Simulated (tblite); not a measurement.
Run report: CH7ClFNSi2, geometry relaxation

- system: CH7ClFNSi2
- method: GFN2-xTB geometry optimisation, gas phase (tblite 0.8.0)

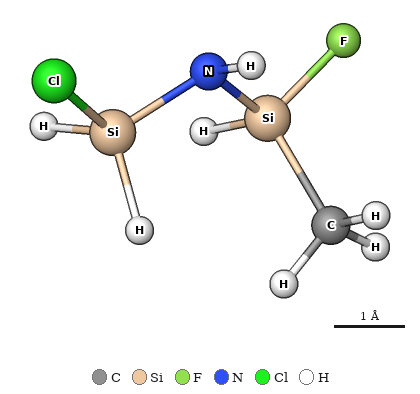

The starting structure (ball-and-stick view, seen at a tilt).

## Input
```
{"job": {"xc": "GFN2-xTB", "basis": "xTB", "kind": "relax"}, "charge": 0, "multiplicity": 1}
C     -1.549200    -0.139600    -1.065300
Si    -0.115600    -1.069800    -0.415100
F     -0.637300    -2.527100     0.022500
N      0.548800    -0.405600     0.988200
Si     1.424600     0.978400     0.662100
Cl     2.011700     1.830100     2.411100
H     -1.269000     0.848000    -1.456200
H     -2.310000     0.024200    -0.286600
H     -2.028000    -0.687100    -1.883600
H      0.935900    -1.245600    -1.429600
H     -0.178200    -0.229900     1.677600
H      2.623300     0.662700    -0.147200
H      0.538600     1.961800    -0.008200
```

The first line tells a small driver script what to run in tblite; the rest is the geometry in Å.

Run on 1 CPU thread, shared host.

Command:
```bash
OMP_NUM_THREADS=1 python <driver script> task.json out
```

## The program's output
```
step      E/eV     max force
  0    -585.52834    2.770
  1    -585.67923    0.807
  2    -585.70707    0.449
  3    -585.72947    0.481
  4    -585.75848    0.605
  5    -585.78544    0.582
  6    -585.81749    0.425
  7    -585.84531    0.403
  8    -585.86663    0.347
  9    -585.88157    0.377
 10    -585.89335    0.355
 11    -585.90348    0.236
 12    -585.90994    0.205
 13    -585.91315    0.215
 14    -585.91646    0.166
 15    -585.92116    0.160
 16    -585.93144    0.298
 17    -585.93735    0.265
 18    -585.94322    0.195
 19    -585.94840    0.211
 20    -585.95613    0.260
 21    -585.96503    0.338
 22    -585.97239    0.254
 23    -585.97656    0.275
 24    -585.97914    0.128
 25    -585.98200    0.233
 26    -585.98445    0.158
 27    -585.98672    0.088
 28    -585.98766    0.088
 29    -585.98866    0.103
 30    -585.98941    0.072
 31    -585.99032    0.070
 32    -585.99136    0.071
 33    -585.99246    0.109
 34    -585.99319    0.112
 35    -585.99351    0.047
 36    -585.99363    0.032
 37    -585.99363    0.032
 38    -585.99367    0.022
 39    -585.99375    0.034
 40    -585.99382    0.038
 41    -585.99388    0.031
 42    -585.99396    0.022
 43    -585.99405    0.028
 44    -585.99414    0.028
 45    -585.99423    0.025
 46    -585.99432    0.026
 47    -585.99443    0.037
 48    -585.99460    0.045
 49    -585.99479    0.042
 50    -585.99496    0.030
 51    -585.99507    0.029
 52    -585.99519    0.038
 53    -585.99537    0.048
 54    -585.99561    0.052
 55    -585.99585    0.042
 56    -585.99602    0.032
 57    -585.99617    0.034
 58    -585.99637    0.038
 59    -585.99663    0.047
 60    -585.99687    0.036
 61    -585.99703    0.030
 62    -585.99720    0.040
 63    -585.99740    0.047
 64    -585.99762    0.060
 65    -585.99785    0.076
 66    -585.99803    0.054
 67    -585.99819    0.028
 68    -585.99836    0.042
 69    -585.99868    0.066
 70    -585.99907    0.086
 71    -585.99944    0.085
 72    -585.99977    0.082
 73    -586.00003    0.047
 74    -586.00022    0.045
 75    -586.00043    0.031
 76    -586.00065    0.051
 77    -586.00088    0.063
 78    -586.00134    0.063
 79    -586.00171    0.046
 80    -586.00195    0.026
 81    -586.00204    0.024
 82    -586.00210    0.020
 83    -586.00218    0.023
 84    -586.00229    0.026
 85    -586.00239    0.020
 86    -586.00246    0.019
 87    -586.00249    0.014
 88    -586.00251    0.012
 89    -586.00253    0.012
 90    -586.00256    0.013
 91    -586.00258    0.015
 92    -586.00261    0.013
 93    -586.00262    0.012
 94    -586.00264    0.012
 95    -586.00266    0.010
 96    -586.00268    0.009
 97    -586.00269    0.010
 98    -586.00271    0.010
 99    -586.00272    0.010
100    -586.00273    0.011
101    -586.00276    0.015
102    -586.00283    0.017
103    -586.00292    0.020
104    -586.00300    0.020
105    -586.00305    0.020
106    -586.00311    0.020
107    -586.00317    0.023
108    -586.00329    0.026
109    -586.00347    0.037
110    -586.00367    0.039
111    -586.00383    0.040
112    -586.00396    0.022
113    -586.00401    0.038
114    -586.00409    0.014
115    -586.00412    0.015
116    -586.00419    0.015
117    -586.00423    0.015
118    -586.00430    0.018
119    -586.00437    0.022
120    -586.00444    0.024
121    -586.00452    0.022
122    -586.00458    0.019
123    -586.00462    0.018
124    -586.00467    0.017
125    -586.00471    0.016
126    -586.00476    0.034
127    -586.00481    0.020
128    -586.00486    0.014
129    -586.00491    0.017
130    -586.00496    0.020
131    -586.00508    0.026
132    -586.00522    0.032
133    -586.00542    0.030
134    -586.00561    0.029
135    -586.00573    0.024
136    -586.00578    0.023
137    -586.00583    0.023
138    -586.00589    0.020
139    -586.00607    0.019
140    -586.00611    0.014
141    -586.00613    0.010
142    -586.00614    0.010
143    -586.00617    0.010
144    -586.00619    0.012
145    -586.00621    0.010
146    -586.00622    0.008
147    -586.00624    0.010
148    -586.00627    0.013
149    -586.00631    0.017
150    -586.00636    0.019
151    -586.00640    0.020
152    -586.00644    0.017
153    -586.00650    0.025
154    -586.00660    0.041
155    -586.00678    0.052
156    -586.00700    0.049
157    -586.00720    0.039
158    -586.00734    0.041
159    -586.00755    0.055
160    -586.00783    0.058
161    -586.00843    0.063
162    -586.00877    0.053
163    -586.00908    0.048
164    -586.00940    0.040
165    -586.00960    0.046
166    -586.00988    0.032
167    -586.01017    0.046
168    -586.01058    0.055
169    -586.01120    0.102
170    -586.01174    0.073
171    -586.01210    0.037
172    -586.01223    0.036
173    -586.01237    0.025
174    -586.01249    0.021
175    -586.01264    0.023
176    -586.01274    0.024
177    -586.01281    0.020
178    -586.01284    0.013
179    -586.01287    0.011
180    -586.01290    0.015
181    -586.01294    0.014
182    -586.01296    0.008
183    -586.01297    0.011
184    -586.01298    0.015
185    -586.01300    0.016
186    -586.01302    0.014
187    -586.01304    0.011
188    -586.01306    0.011
189    -586.01309    0.012
190    -586.01312    0.011
191    -586.01314    0.011
192    -586.01317    0.014
193    -586.01320    0.017
194    -586.01323    0.016
195    -586.01325    0.014
196    -586.01326    0.007
197    -586.01327    0.006
198    -586.01328    0.008
199    -586.01328    0.007
200    -586.01329    0.005
201    -586.01330    0.004
202    -586.01330    0.004
```

## Trajectory as extended XYZ (Å, eV, eV/Å), 12 frames, from step=0 to step=202
```
13
Properties=species:S:1:pos:R:3:forces:R:3 step=0 energy=-585.52834
C    -1.5492   -0.1396   -1.0653   -1.4110   0.9240  -0.6240
Si   -0.1156   -1.0698   -0.4151    0.6450  -1.6950  -1.1860
F    -0.6373   -2.5271    0.0225   -0.0050  -0.1350   0.0470
N     0.5488   -0.4056    0.9882   -0.7770  -0.5450   1.3300
Si    1.4246    0.9784    0.6621    1.5490   2.2920  -0.1400
Cl    2.0117    1.8301    2.4111   -0.1400  -0.2410  -0.3430
H    -1.2690    0.8480   -1.4562   -0.1230  -0.3510   0.1310
H    -2.3100    0.0242   -0.2866    0.1940  -0.0520  -0.3260
H    -2.0280   -0.6871   -1.8836    0.0260   0.1960   0.2160
H     0.9359   -1.2456   -1.4296   -0.2120  -0.0830   0.3210
H    -0.1782   -0.2299    1.6776    0.3060  -0.3540   0.2130
H     2.6233    0.6627   -0.1472   -0.4190   0.0480   0.2800
H     0.5386    1.9618   -0.0082    0.3670  -0.0040   0.0830
13
Properties=species:S:1:pos:R:3:forces:R:3 step=18 energy=-585.94322
C    -1.6557   -0.1742   -1.1507   -0.0530   0.0000  -0.0410
Si   -0.1740   -1.1335   -0.4639   -0.1210   0.0350  -0.0580
F    -0.6546   -2.5537    0.1299   -0.0350   0.0480   0.0420
N     0.4686   -0.2478    0.8759    0.0790   0.0460  -0.1310
Si    1.4634    1.1455    0.6687    0.0620   0.0610   0.1560
Cl    1.9751    1.7769    2.5016    0.0070  -0.0200   0.0750
H    -1.3416    0.8003   -1.5148    0.0100  -0.0220   0.0000
H    -2.4048   -0.0026   -0.3801    0.0490  -0.0150   0.0460
H    -2.1616   -0.6785   -1.9666    0.0660  -0.0900  -0.0570
H     0.8996   -1.4528   -1.3924   -0.0900   0.0110   0.0040
H     0.1254   -0.4996    1.7903    0.1000   0.0820  -0.0370
H     2.6704    0.7392   -0.0527   -0.0900   0.0590   0.0040
H     0.7854    2.2814    0.0249    0.0170  -0.1940  -0.0020
13
Properties=species:S:1:pos:R:3:forces:R:3 step=36 energy=-585.99363
C    -1.7113   -0.1986   -1.2083    0.0050  -0.0020   0.0000
Si   -0.2240   -1.0956   -0.4671    0.0030  -0.0120   0.0140
F    -0.7495   -2.4258    0.2830   -0.0050   0.0050  -0.0040
N     0.5159   -0.1892    0.8074    0.0070  -0.0170   0.0180
Si    1.5368    1.1970    0.7202   -0.0030  -0.0070   0.0060
Cl    1.9589    1.6961    2.6195   -0.0030   0.0090  -0.0160
H    -1.4290    0.7723   -1.6027   -0.0120   0.0000  -0.0110
H    -2.4850   -0.0403   -0.4609    0.0070   0.0090   0.0020
H    -2.1535   -0.7716   -2.0180    0.0060   0.0100  -0.0050
H     0.7607   -1.5565   -1.4343   -0.0070   0.0090   0.0160
H     0.3660   -0.5730    1.7286    0.0160  -0.0080  -0.0270
H     2.7854    0.8876    0.0258   -0.0170   0.0060   0.0050
H     0.8241    2.2980    0.0766    0.0020   0.0000   0.0010
13
Properties=species:S:1:pos:R:3:forces:R:3 step=55 energy=-585.99585
C    -1.7007   -0.1835   -1.2102    0.0180   0.0090  -0.0120
Si   -0.2292   -1.0939   -0.4576    0.0230  -0.0300   0.0190
F    -0.7871   -2.4184    0.2785    0.0140  -0.0030   0.0120
N     0.5221   -0.2068    0.8238   -0.0070  -0.0170   0.0210
Si    1.5206    1.1951    0.7238   -0.0080  -0.0160   0.0020
Cl    1.9479    1.7359    2.6089    0.0010  -0.0130  -0.0050
H    -1.4089    0.7762   -1.6220    0.0120   0.0370   0.0000
H    -2.4727   -0.0047   -0.4661   -0.0030   0.0000  -0.0100
H    -2.1431   -0.7631   -2.0148   -0.0260  -0.0080   0.0080
H     0.7576   -1.5660   -1.4183   -0.0180  -0.0030   0.0050
H     0.4447   -0.6400    1.7320    0.0030   0.0090  -0.0320
H     2.7658    0.8997    0.0179    0.0050   0.0150   0.0110
H     0.7788    2.2701    0.0741   -0.0150   0.0190  -0.0170
13
Properties=species:S:1:pos:R:3:forces:R:3 step=73 energy=-586.00003
C    -1.6529   -0.1385   -1.2058    0.0100   0.0060   0.0000
Si   -0.2467   -1.1339   -0.4365    0.0280  -0.0140  -0.0020
F    -0.8336   -2.4274    0.3318   -0.0180   0.0210  -0.0140
N     0.5409   -0.2525    0.8270    0.0110  -0.0310   0.0170
Si    1.4589    1.2041    0.7177   -0.0090  -0.0250  -0.0100
Cl    1.8707    1.7731    2.5980   -0.0120  -0.0080  -0.0220
H    -1.2800    0.7840   -1.6382   -0.0030   0.0190  -0.0100
H    -2.4089    0.1240   -0.4710    0.0090  -0.0050   0.0260
H    -2.1451   -0.6961   -1.9968    0.0040  -0.0200   0.0000
H     0.7025   -1.6725   -1.4020   -0.0140  -0.0110  -0.0010
H     0.6295   -0.7738    1.6872    0.0010   0.0450  -0.0150
H     2.7216    1.0016    0.0079    0.0070  -0.0010   0.0130
H     0.6387    2.2083    0.0506   -0.0130   0.0240   0.0190
13
Properties=species:S:1:pos:R:3:forces:R:3 step=91 energy=-586.00258
C    -1.6234   -0.1226   -1.2007    0.0040  -0.0030   0.0000
Si   -0.2411   -1.1577   -0.4410    0.0020  -0.0010  -0.0020
F    -0.8797   -2.4160    0.3440    0.0050   0.0090  -0.0030
N     0.5746   -0.2802    0.8067   -0.0050  -0.0050  -0.0030
Si    1.4352    1.2115    0.7088   -0.0020  -0.0130  -0.0020
Cl    1.8238    1.7742    2.5953    0.0030  -0.0010   0.0040
H    -1.2354    0.7875   -1.6462    0.0010  -0.0030  -0.0060
H    -2.3551    0.1632   -0.4494   -0.0010   0.0000  -0.0020
H    -2.1457   -0.6739   -1.9769   -0.0040   0.0000   0.0030
H     0.6775   -1.7493   -1.4052   -0.0060   0.0050   0.0130
H     0.6761   -0.7934    1.6692    0.0000   0.0010   0.0000
H     2.7048    1.0526    0.0016    0.0090   0.0050  -0.0050
H     0.5841    2.2046    0.0638   -0.0060   0.0060   0.0040
13
Properties=species:S:1:pos:R:3:forces:R:3 step=110 energy=-586.00367
C    -1.6128   -0.1245   -1.2195   -0.0090  -0.0030  -0.0100
Si   -0.2430   -1.1589   -0.4369    0.0050   0.0050   0.0040
F    -0.9028   -2.3982    0.3606    0.0090  -0.0010  -0.0060
N     0.5811   -0.2814    0.8050    0.0020   0.0080  -0.0010
Si    1.4233    1.2219    0.7198    0.0010  -0.0070  -0.0010
Cl    1.8675    1.7230    2.6130    0.0040   0.0050  -0.0100
H    -1.2102    0.7435   -1.7328   -0.0170  -0.0120   0.0260
H    -2.3207    0.2250   -0.4715    0.0350   0.0120  -0.0130
H    -2.1696   -0.7081   -1.9468    0.0020   0.0020  -0.0080
H     0.6744   -1.7706   -1.3897   -0.0100  -0.0020   0.0100
H     0.6958   -0.7997    1.6630   -0.0060  -0.0040  -0.0040
H     2.6730    1.1019   -0.0321   -0.0210   0.0010   0.0060
H     0.5396    2.2267    0.1378    0.0060  -0.0030   0.0070
13
Properties=species:S:1:pos:R:3:forces:R:3 step=128 energy=-586.00486
C    -1.5757   -0.1185   -1.2486    0.0050   0.0020   0.0000
Si   -0.2444   -1.1747   -0.4307    0.0040  -0.0100   0.0050
F    -0.9405   -2.3802    0.3880   -0.0030  -0.0020  -0.0050
N     0.5895   -0.2936    0.8023   -0.0050  -0.0040  -0.0010
Si    1.3782    1.2400    0.7396   -0.0030  -0.0110  -0.0020
Cl    1.9314    1.6730    2.6209    0.0020  -0.0050  -0.0040
H    -1.1399    0.6678   -1.8563    0.0030   0.0040   0.0030
H    -2.2152    0.3519   -0.5067   -0.0020   0.0030   0.0010
H    -2.2081   -0.7215   -1.8938    0.0090   0.0020   0.0040
H     0.6573   -1.8437   -1.3597   -0.0010   0.0100   0.0030
H     0.7500   -0.8337    1.6394   -0.0030   0.0070   0.0090
H     2.5786    1.1854   -0.0938   -0.0060   0.0090  -0.0090
H     0.4344    2.2483    0.2695    0.0000  -0.0050  -0.0060
13
Properties=species:S:1:pos:R:3:forces:R:3 step=146 energy=-586.00622
C    -1.5389   -0.1114   -1.2601    0.0060  -0.0050  -0.0010
Si   -0.2381   -1.1894   -0.4216    0.0020  -0.0010   0.0060
F    -0.9556   -2.3922    0.3814   -0.0050   0.0030   0.0000
N     0.5761   -0.3046    0.8209    0.0020   0.0000   0.0020
Si    1.3383    1.2409    0.7418   -0.0010   0.0050   0.0050
Cl    2.0153    1.6312    2.5913    0.0040  -0.0010  -0.0050
H    -1.0783    0.6254   -1.9103   -0.0050   0.0020   0.0020
H    -2.1391    0.4226   -0.5282   -0.0020  -0.0050  -0.0040
H    -2.2121   -0.7115   -1.8649    0.0050   0.0020  -0.0050
H     0.6795   -1.8596   -1.3336   -0.0060   0.0010   0.0020
H     0.7191   -0.8272    1.6717    0.0000  -0.0020  -0.0030
H     2.4708    1.2216   -0.1822    0.0030   0.0000  -0.0020
H     0.3586    2.2547    0.3637   -0.0030   0.0010   0.0030
13
Properties=species:S:1:pos:R:3:forces:R:3 step=165 energy=-586.00960
C    -1.4625   -0.1033   -1.3033    0.0070   0.0010   0.0450
Si   -0.2547   -1.2186   -0.3803    0.0050  -0.0050  -0.0020
F    -1.0556   -2.3352    0.4672   -0.0090  -0.0070  -0.0150
N     0.6014   -0.3296    0.8294   -0.0190   0.0150   0.0100
Si    1.2682    1.2591    0.7503   -0.0020   0.0090   0.0080
Cl    2.2304    1.5656    2.4874   -0.0050  -0.0120  -0.0290
H    -0.9290    0.6475   -1.8766   -0.0150   0.0210  -0.0100
H    -2.1304    0.4131   -0.6186    0.0140  -0.0070  -0.0130
H    -2.0747   -0.6753   -1.9927   -0.0120  -0.0070  -0.0170
H     0.6314   -1.9775   -1.2518    0.0120  -0.0250   0.0110
H     0.7478   -0.8357    1.6891    0.0090  -0.0060   0.0000
H     2.2200    1.3379   -0.3562   -0.0080   0.0140   0.0150
H     0.2033    2.2525    0.6260    0.0230   0.0090  -0.0020
13
Properties=species:S:1:pos:R:3:forces:R:3 step=183 energy=-586.01297
C    -1.4206   -0.1139   -1.3399   -0.0020   0.0020   0.0000
Si   -0.2643   -1.2317   -0.3561    0.0020   0.0010  -0.0020
F    -1.1244   -2.3028    0.4932   -0.0010   0.0050  -0.0010
N     0.5723   -0.3140    0.8466   -0.0030  -0.0010   0.0020
Si    1.2290    1.2792    0.7622    0.0030   0.0050   0.0000
Cl    2.4267    1.4851    2.3620   -0.0050   0.0020  -0.0050
H    -0.8703    0.6762   -1.8402    0.0060  -0.0040  -0.0020
H    -2.1557    0.3561   -0.6920    0.0000  -0.0030   0.0020
H    -1.9604   -0.6737   -2.0976    0.0010  -0.0020   0.0030
H     0.6345   -2.0520   -1.1569   -0.0030   0.0000  -0.0060
H     0.7290   -0.8135    1.7088    0.0010   0.0030   0.0020
H     2.0225    1.4134   -0.4568   -0.0050  -0.0010   0.0040
H     0.1772    2.2922    0.8366    0.0070  -0.0080   0.0040
13
Properties=species:S:1:pos:R:3:forces:R:3 step=202 energy=-586.01330
C    -1.3929   -0.1113   -1.3560   -0.0020   0.0000   0.0010
Si   -0.2665   -1.2394   -0.3502   -0.0020   0.0010  -0.0010
F    -1.1575   -2.2810    0.5043    0.0000  -0.0010   0.0000
N     0.5792   -0.3221    0.8463    0.0010  -0.0010   0.0000
Si    1.2024    1.2853    0.7749   -0.0020   0.0020   0.0010
Cl    2.4695    1.4746    2.3222    0.0010   0.0000  -0.0020
H    -0.8206    0.6424   -1.8868    0.0000  -0.0010   0.0030
H    -2.1033    0.4034   -0.7146    0.0010   0.0030  -0.0030
H    -1.9609   -0.6746   -2.0900    0.0010  -0.0030   0.0000
H     0.6205   -2.0890   -1.1335   -0.0010   0.0000  -0.0020
H     0.7534   -0.8259    1.7025   -0.0010  -0.0020   0.0020
H     1.9324    1.4610   -0.4772    0.0020   0.0020   0.0000
H     0.1397    2.2773    0.9281    0.0010   0.0000   0.0000
```

## Key numbers

| quantity | value |
| --- | --- |
| outcome | converged |
| total energy | −586.0133 eV |
| wall time | 1.4 s |
| peak memory | 0.19 GiB |

Hardware: one thread of AMD EPYC 7B13. The machine was shared with other jobs.
